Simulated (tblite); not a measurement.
## Run report: CH₉BO₂Si, geometry relaxation (part 1 of 4)

- system: CH₉BO₂Si
- method: GFN2-xTB geometry optimisation, gas phase (tblite 0.8.0)

It belongs to a series of runs on one base structure; here: H on B replaced by OH.

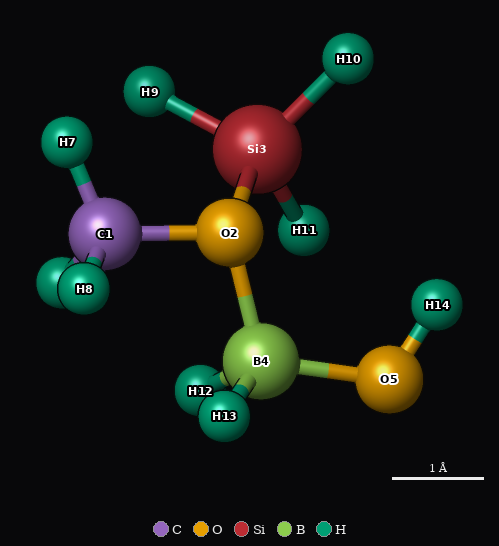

Fig. 1: The input geometry (ball-and-stick view, seen at a tilt; atoms are numbered from 1 in the order of the input). Bond lengths as drawn: B–H 1.19 Å, B–O 1.46 to 1.48 Å, C–H 1.10 to 1.12 Å, C–O 1.40 Å, H–O 0.98 Å, H–Si 1.46 to 1.47 Å and O–Si 1.71 Å.

**Input**
```
{"job": {"kind": "relax", "xc": "GFN2-xTB", "basis": "xTB"}, "charge": 0, "multiplicity": 1}
C     -0.837500    -1.238900     0.094500
O     -0.053800    -0.316700     0.792000
Si    -0.833200     1.200000     0.685400
B      1.234600    -0.309300     0.055000
O      2.206100     0.609500     0.633600
H     -0.845400    -0.951400    -0.989300
H     -1.867000    -1.297500     0.488000
H     -0.343500    -2.234100     0.133000
H     -2.145400     1.124100     0.045600
H     -0.957900     1.730800     2.042200
H     -0.002700     2.091900    -0.135200
H      0.926200    -0.022400    -1.057700
H      1.631900    -1.433300     0.014900
H      1.886800     1.047000     1.456000
```

The first line tells a small driver script what to run in tblite; the rest is the geometry in Å.

Hardware: 1 CPU thread, shared host.

Command:
```bash
OMP_NUM_THREADS=1 python <driver script> task.json out
```

**Output**
```
step      E/eV     max force
  0    -485.95058    2.398
  1    -486.17212    1.448
  2    -486.32234    0.636
  3    -486.39609    0.692
  4    -486.47659    0.628
  5    -486.53128    0.627
  6    -486.58604    0.580
  7    -486.65988    0.781
  8    -486.74591    0.944
  9    -486.84173    0.942
 10    -486.93538    0.835
 11    -487.01541    1.157
 12    -487.08053    1.083
 13    -487.11992    0.574
 14    -487.14884    0.376
 15    -487.16438    0.355
 16    -487.17567    0.236
 17    -487.18311    0.179
 18    -487.18950    0.188
 19    -487.19537    0.255
 20    -487.20230    0.253
 21    -487.20922    0.223
 22    -487.21468    0.192
 23    -487.21860    0.158
 24    -487.22175    0.137
 25    -487.22421    0.120
 26    -487.22603    0.095
 27    -487.22736    0.092
 28    -487.22857    0.095
 29    -487.22998    0.105
 30    -487.23154    0.124
 31    -487.23320    0.106
 32    -487.23521    0.112
 33    -487.23813    0.153
 34    -487.24284    0.192
 35    -487.24995    0.282
 36    -487.25823    0.371
 37    -487.26827    0.412
 38    -487.28405    0.506
 39    -487.30331    0.727
 40    -487.25817    1.574
 41    -487.35274    0.854
 42    -487.37943    0.722
 43    -487.41503    0.537
 44    -487.42428    0.652
 45    -487.42964    0.200
 46    -487.43913    0.212
 47    -487.44912    0.187
 48    -487.45429    0.153
 49    -487.45868    0.135
 50    -487.46132    0.138
 51    -487.46540    0.145
 52    -487.46822    0.117
 53    -487.47040    0.110
 54    -487.47179    0.090
 55    -487.47322    0.108
 56    -487.47492    0.104
 57    -487.47687    0.129
 58    -487.47874    0.130
 59    -487.48037    0.106
 60    -487.48214    0.129
 61    -487.48481    0.156
 62    -487.48879    0.184
 63    -487.49353    0.165
 64    -487.49802    0.169
 65    -487.50174    0.165
 66    -487.50459    0.144
 67    -487.50699    0.124
 68    -487.50885    0.151
 69    -487.51023    0.126
 70    -487.51158    0.088
 71    -487.51359    0.117
 72    -487.51551    0.134
 73    -487.51787    0.152
 74    -487.51962    0.115
 75    -487.52125    0.100
 76    -487.52291    0.124
 77    -487.52455    0.125
 78    -487.52581    0.089
 79    -487.52670    0.076
 80    -487.52743    0.057
 81    -487.52793    0.047
 82    -487.52820    0.057
 83    -487.52839    0.031
 84    -487.52854    0.027
 85    -487.52870    0.028
 86    -487.52891    0.032
 87    -487.52906    0.027
 88    -487.52914    0.022
 89    -487.52919    0.019
 90    -487.52925    0.021
 91    -487.52931    0.020
 92    -487.52936    0.018
 93    -487.52939    0.018
 94    -487.52943    0.015
 95    -487.52947    0.018
 96    -487.52951    0.015
 97    -487.52953    0.009
```

**Trajectory as extended XYZ (Å, eV, eV/Å), 57 of the 98 frames kept, from step=0 to step=97**
```
14
Properties=species:S:1:pos:R:3:forces:R:3 step=0 energy=-485.95058
C    -0.8375   -1.2389    0.0945   -0.5750  -1.2990  -0.7230
O    -0.0538   -0.3167    0.7920   -2.1010   0.7640   0.4600
Si   -0.8332    1.2000    0.6854    0.4740   1.2200   0.1720
B     1.2346   -0.3093    0.0550    2.3120  -0.0500  -0.6340
O     2.2061    0.6095    0.6336   -0.8130   0.5710   0.9370
H    -0.8454   -0.9514   -0.9893   -0.2410  -0.3720   0.7110
H    -1.8670   -1.2975    0.4880    0.4510  -0.0410  -0.0850
H    -0.3435   -2.2341    0.1330   -0.3720   0.5170   0.1530
H    -2.1454    1.1241    0.0456    0.0030  -0.2730   0.0530
H    -0.9579    1.7308    2.0422    0.1020  -0.3620   0.0710
H    -0.0027    2.0919   -0.1352   -0.1910  -0.1340   0.1850
H     0.9262   -0.0224   -1.0577    0.2490   0.4740  -0.7220
H     1.6319   -1.4333    0.0149    0.3000  -0.3090   0.3920
H     1.8868    1.0470    1.4560    0.4030  -0.7060  -0.9680
14
Properties=species:S:1:pos:R:3:forces:R:3 step=2 energy=-486.32234
C    -0.8593   -1.2730    0.0753   -0.1570   0.2600   0.2300
O    -0.1312   -0.2936    0.7991   -0.5440   0.1200  -0.3070
Si   -0.8213    1.2452    0.6908   -0.2950   0.2310   0.0190
B     1.3158   -0.3064    0.0318    0.3810   0.0140  -0.4940
O     2.1862    0.6186    0.6421    0.1530   0.2000  -0.1870
H    -0.8567   -0.9674   -0.9671   -0.2760  -0.2470  -0.2150
H    -1.8554   -1.3028    0.4845   -0.4160  -0.3070   0.0010
H    -0.3540   -2.2230    0.1406    0.0590  -0.2680   0.2130
H    -2.1426    1.1133    0.0495    0.1350  -0.0960   0.1330
H    -0.9535    1.7171    2.0491    0.0800  -0.1170   0.3710
H    -0.0069    2.0910   -0.1310    0.2020   0.3230  -0.1870
H     0.9402   -0.0034   -1.0835    0.4520   0.2110  -0.1490
H     1.6464   -1.4470    0.0324    0.3020  -0.1740   0.3450
H     1.8918    1.0308    1.4442   -0.0740  -0.1520   0.2250
14
Properties=species:S:1:pos:R:3:forces:R:3 step=3 energy=-486.39609
C    -0.8698   -1.2774    0.0747   -0.0740   0.1970   0.2250
O    -0.1679   -0.2838    0.7941   -0.0140   0.1360  -0.2730
Si   -0.8243    1.2648    0.6929   -0.2980   0.0080  -0.0050
B     1.3499   -0.3049    0.0136    0.0220  -0.0260  -0.4060
O     2.1838    0.6252    0.6392    0.2350   0.2300  -0.2440
H    -0.8666   -0.9780   -0.9649   -0.2860  -0.2280  -0.3590
H    -1.8612   -1.3114    0.4834   -0.5920  -0.3580   0.0130
H    -0.3560   -2.2258    0.1478    0.0320  -0.1520   0.2290
H    -2.1387    1.1077    0.0537    0.0290  -0.0120   0.0940
H    -0.9503    1.7101    2.0598    0.0780  -0.0580   0.3700
H    -0.0037    2.0980   -0.1340    0.2040   0.3500  -0.1850
H     0.9549    0.0074   -1.0949    0.4950   0.0900  -0.0330
H     1.6579   -1.4553    0.0458    0.2410  -0.0190   0.2890
H     1.8912    1.0229    1.4467   -0.0730  -0.1590   0.2890
14
Properties=species:S:1:pos:R:3:forces:R:3 step=5 energy=-486.53128
C    -0.9030   -1.2861    0.0786   -0.1480   0.0630  -0.0010
O    -0.2474   -0.2505    0.7710    0.5870  -0.0530  -0.2140
Si   -0.8408    1.3126    0.6982    0.0490  -0.1520   0.0110
B     1.4352   -0.3026   -0.0470   -0.1540   0.0500   0.1930
O     2.1856    0.6574    0.6217   -0.0660   0.2760  -0.1950
H    -0.9074   -1.0187   -0.9765   -0.2630  -0.2630  -0.1400
H    -1.9060   -1.3533    0.4796   -0.3000  -0.2910  -0.0890
H    -0.3625   -2.2312    0.1793   -0.1000   0.2450   0.2240
H    -2.1343    1.0964    0.0667   -0.2910   0.1980  -0.0300
H    -0.9377    1.6902    2.1026    0.0840   0.0000   0.0420
H     0.0110    2.1316   -0.1468   -0.0750   0.1440   0.0920
H     1.0201    0.0349   -1.1253    0.4840  -0.1790  -0.0330
H     1.6971   -1.4698    0.0924    0.0650   0.3650   0.0780
H     1.8896    0.9886    1.4634    0.1270  -0.4030   0.0610
14
Properties=species:S:1:pos:R:3:forces:R:3 step=7 energy=-486.65988
C    -0.9539   -1.2886    0.0831   -0.0670  -0.1860  -0.2060
O    -0.2889   -0.2207    0.7231    0.2320  -0.2240  -0.2430
Si   -0.8551    1.3519    0.7048    0.2000  -0.2650  -0.0170
B     1.5183   -0.2941   -0.0951   -0.0550   0.2060   0.5600
O     2.1781    0.7196    0.5856   -0.5600   0.2950   0.1110
H    -0.9770   -1.0882   -0.9991   -0.1580  -0.1870   0.2700
H    -1.9782   -1.4239    0.4670    0.3530   0.1520  -0.0770
H    -0.3790   -2.2159    0.2345   -0.2070   0.3910   0.0900
H    -2.1542    1.1030    0.0798   -0.2200   0.3790   0.0380
H    -0.9159    1.6676    2.1519    0.0680   0.0090  -0.3940
H     0.0189    2.1814   -0.1512   -0.3640  -0.1050   0.3690
H     1.1374    0.0488   -1.1644    0.3580  -0.3600  -0.1960
H     1.7470   -1.4530    0.1517   -0.0550   0.4610  -0.0520
H     1.9018    0.9117    1.4861    0.4740  -0.5660  -0.2540
14
Properties=species:S:1:pos:R:3:forces:R:3 step=9 energy=-486.84173
C    -1.0063   -1.2915    0.0800    0.1290  -0.3370  -0.2490
O    -0.2818   -0.2133    0.6476   -0.5770  -0.0320  -0.2440
Si   -0.8605    1.3552    0.7077    0.1070  -0.1670  -0.0960
B     1.5684   -0.2676   -0.0990   -0.0490   0.3710  -0.0940
O     2.1354    0.8032    0.5523   -0.7040   0.0440   0.5540
H    -1.0613   -1.1730   -1.0143    0.0290  -0.0220   0.3170
H    -2.0373   -1.4871    0.4496    0.6470   0.6700   0.1420
H    -0.4079   -2.1759    0.2992   -0.0660  -0.1130  -0.0950
H    -2.1946    1.1447    0.0960    0.1230   0.3530   0.2030
H    -0.8882    1.6490    2.1730    0.0270  -0.0510  -0.5520
H     0.0008    2.2287   -0.1290   -0.4340  -0.2390   0.4040
H     1.2904    0.0268   -1.2099    0.1740  -0.3830  -0.1400
H     1.7921   -1.3928    0.2070   -0.0280   0.1120   0.0880
H     1.9501    0.7931    1.4975    0.6220  -0.2040  -0.2380
14
Properties=species:S:1:pos:R:3:forces:R:3 step=10 energy=-486.93538
C    -1.0155   -1.2974    0.0727    0.2260  -0.1510  -0.0700
O    -0.2716   -0.2195    0.6158   -0.7340   0.1060  -0.2020
Si   -0.8571    1.3394    0.7049   -0.0890  -0.0460  -0.1100
B     1.5638   -0.2478   -0.0886   -0.0630   0.1130  -0.5140
O     2.1021    0.8286    0.5544   -0.4870   0.1700   0.2390
H    -1.0846   -1.1976   -1.0112    0.0810   0.0080  -0.0280
H    -2.0356   -1.4860    0.4473    0.3970   0.6800   0.2770
H    -0.4190   -2.1625    0.3153    0.1210  -0.5110  -0.1100
H    -2.2086    1.1733    0.1046    0.2320   0.2510   0.2320
H    -0.8795    1.6454    2.1580    0.0180  -0.0900  -0.3860
H    -0.0203    2.2342   -0.1074   -0.2820  -0.1410   0.2310
H     1.3409    0.0012   -1.2234    0.0630  -0.2530  -0.0770
H     1.8001   -1.3622    0.2203    0.0120  -0.0780   0.2010
H     1.9842    0.7503    1.4951    0.5030  -0.0600   0.3170
14
Properties=species:S:1:pos:R:3:forces:R:3 step=12 energy=-487.08053
C    -1.0142   -1.3186    0.0556    0.1630   0.0330   0.2010
O    -0.3031   -0.2248    0.5507    0.0990   0.1680  -0.0320
Si   -0.8583    1.3114    0.6936   -0.5480   0.0250  -0.0450
B     1.5574   -0.2102   -0.0993    0.1690  -0.3800  -0.1790
O     2.0110    0.8738    0.5860   -0.2870   0.2510  -0.6770
H    -1.1158   -1.2383   -1.0085    0.0960  -0.1050  -0.6960
H    -2.0049   -1.4360    0.4639   -0.3950   0.2650   0.4290
H    -0.4296   -2.1739    0.3328    0.2450  -0.6770  -0.1140
H    -2.2177    1.2383    0.1339   -0.0170   0.0860   0.0970
H    -0.8642    1.6331    2.1060    0.0040  -0.0700   0.3170
H    -0.0742    2.2340   -0.0568    0.2730   0.3790  -0.3770
H     1.4251   -0.0571   -1.2532   -0.1450   0.1300  -0.1410
H     1.8125   -1.3131    0.2536    0.0020  -0.0420   0.1900
H     2.0754    0.6809    1.4996    0.3400  -0.0620   1.0260
14
Properties=species:S:1:pos:R:3:forces:R:3 step=14 energy=-487.14884
C    -1.0181   -1.3265    0.0574   -0.0920  -0.1150  -0.1110
O    -0.3273   -0.2127    0.5369    0.2020  -0.0590  -0.0780
Si   -0.8781    1.3247    0.6925    0.0750   0.1590  -0.0110
B     1.5894   -0.2159   -0.1190    0.1170  -0.0210   0.1640
O     1.9896    0.8829    0.5876   -0.1220  -0.2510   0.0620
H    -1.1238   -1.2573   -1.0288    0.1180  -0.1640   0.0160
H    -2.0204   -1.4278    0.4802    0.0400   0.1670   0.1570
H    -0.4260   -2.1978    0.3362   -0.0620  -0.1070  -0.1780
H    -2.2203    1.2464    0.1436   -0.3540   0.1240  -0.0260
H    -0.8595    1.6234    2.1195   -0.0130  -0.0660   0.1230
H    -0.0697    2.2530   -0.0657   -0.0110   0.0850  -0.1180
H     1.4432   -0.0521   -1.2706   -0.0890   0.0570  -0.0530
H     1.8232   -1.3113    0.2740    0.0090   0.0370   0.0370
H     2.0971    0.6705    1.5139    0.1830   0.1540   0.0170
14
Properties=species:S:1:pos:R:3:forces:R:3 step=16 energy=-487.17567
C    -1.0138   -1.3358    0.0522   -0.0410   0.0310  -0.0170
O    -0.3191   -0.2156    0.5277    0.0830  -0.0180  -0.1310
Si   -0.8830    1.3270    0.6879    0.1140   0.0050  -0.0490
B     1.5899   -0.2213   -0.1153   -0.0790  -0.0250  -0.0100
O     1.9670    0.8717    0.5992    0.0970   0.0840   0.0980
H    -1.1108   -1.2671   -1.0371   -0.0020  -0.1540   0.1190
H    -2.0107   -1.3964    0.5017    0.1160  -0.0280  -0.0420
H    -0.4254   -2.2213    0.3183   -0.1770   0.1170  -0.1040
H    -2.2389    1.2633    0.1476   -0.1730   0.0800   0.0260
H    -0.8608    1.6180    2.1201   -0.0130  -0.0790   0.0510
H    -0.0739    2.2593   -0.0730   -0.0670   0.0200  -0.0710
H     1.4323   -0.0551   -1.2741   -0.0270   0.0470   0.1410
H     1.8208   -1.3085    0.2788    0.0760  -0.1370   0.0440
H     2.1257    0.6813    1.5238    0.0940   0.0580  -0.0550
14
Properties=species:S:1:pos:R:3:forces:R:3 step=17 energy=-487.18311
C    -1.0140   -1.3379    0.0499    0.0240   0.0860   0.0150
O    -0.3114   -0.2179    0.5185    0.0130   0.0430  -0.1460
Si   -0.8819    1.3260    0.6848    0.0160  -0.0320  -0.0440
B     1.5866   -0.2225   -0.1131   -0.1020  -0.0070   0.0360
O     1.9594    0.8721    0.6053    0.1320   0.1040   0.0620
H    -1.1085   -1.2763   -1.0378   -0.0570  -0.1170   0.0540
H    -2.0055   -1.3867    0.5079    0.0610  -0.0600  -0.0600
H    -0.4302   -2.2256    0.3112   -0.1390   0.0800  -0.0400
H    -2.2511    1.2736    0.1502    0.0020   0.0470   0.0800
H    -0.8607    1.6142    2.1207   -0.0090  -0.0960  -0.0020
H    -0.0784    2.2628   -0.0757   -0.0640   0.0130  -0.0740
H     1.4323   -0.0573   -1.2727   -0.0250   0.0530   0.1480
H     1.8224   -1.3077    0.2826    0.0890  -0.1510   0.0360
H     2.1402    0.6829    1.5261    0.0600   0.0380  -0.0650
14
Properties=species:S:1:pos:R:3:forces:R:3 step=19 energy=-487.19537
C    -1.0152   -1.3361    0.0462    0.0580   0.0600  -0.0130
O    -0.2967   -0.2179    0.4911   -0.0730   0.1240  -0.1320
Si   -0.8805    1.3231    0.6781   -0.0890   0.0190  -0.0040
B     1.5772   -0.2228   -0.1037   -0.0600  -0.0090   0.1430
O     1.9535    0.8800    0.6155    0.0990  -0.0130  -0.0450
H    -1.1132   -1.3013   -1.0380   -0.1200  -0.0150  -0.0970
H    -1.9983   -1.3780    0.5136   -0.0490  -0.0080  -0.0240
H    -0.4458   -2.2270    0.3024    0.0280  -0.0650   0.0920
H    -2.2704    1.2943    0.1604    0.2170  -0.0230   0.1310
H    -0.8598    1.6009    2.1212    0.0030  -0.1220  -0.0890
H    -0.0905    2.2711   -0.0832   -0.0600  -0.0100  -0.0640
H     1.4383   -0.0589   -1.2641   -0.0390   0.0490   0.1100
H     1.8321   -1.3104    0.2924    0.0550  -0.0260   0.0010
H     2.1686    0.6825    1.5260    0.0290   0.0410  -0.0080
14
Properties=species:S:1:pos:R:3:forces:R:3 step=21 energy=-487.20922
C    -1.0156   -1.3311    0.0396   -0.0360  -0.0950  -0.0810
O    -0.2891   -0.2071    0.4491   -0.0660   0.0270  -0.0800
Si   -0.8827    1.3252    0.6708    0.0140   0.0710   0.0220
B     1.5661   -0.2242   -0.0842    0.0170  -0.0160   0.0890
O     1.9571    0.8893    0.6238    0.0190  -0.1430  -0.0580
H    -1.1304   -1.3326   -1.0436   -0.1040   0.0700  -0.1190
H    -1.9945   -1.3723    0.5157   -0.0580   0.0900   0.0000
H    -0.4628   -2.2298    0.3015    0.1580  -0.0400   0.1520
H    -2.2767    1.3141    0.1820    0.1290  -0.0740   0.0720
H    -0.8580    1.5747    2.1172    0.0260  -0.0960  -0.0590
H    -0.1090    2.2802   -0.0976   -0.0360  -0.0100  -0.0440
H     1.4439   -0.0546   -1.2450   -0.0420   0.0030   0.0530
H     1.8492   -1.3166    0.3050   -0.0410   0.1440  -0.0110
H     2.2018    0.6844    1.5238    0.0210   0.0690   0.0650
```

Run time: the GFN2-xTB geometry optimisation behind this (14 atoms in its input) took 0.75 s of wall time on one thread of Arm Neoverse N1, with a peak memory of 0.18 GiB. The machine was shared with other jobs.
